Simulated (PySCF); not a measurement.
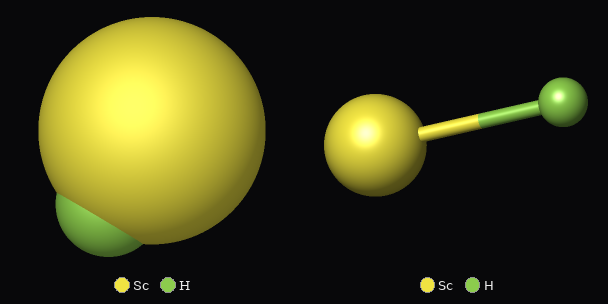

Both panels show the same species.

The species is neutral and a spin singlet. The computed structure is the end point of a PBE0-D3(BJ)/def2-SVP optimisation. No frequency run is at hand to confirm it as a minimum.

Which formula does it have?

Answer. ScH, 2 atoms: 1 scandium and 1 hydrogen.

Write the SMILES.

Answer. [ScH]

Count the bonded pairs by element.

Answer. 1 Sc–H.

Run time: the PBE0-D3(BJ)/def2-SVP geometry optimisation behind this (2 atoms in its input) took 2.6 s on one thread of Arm Neoverse V1, with a peak memory of 0.23 GiB. The host was shared, so the time is rough.
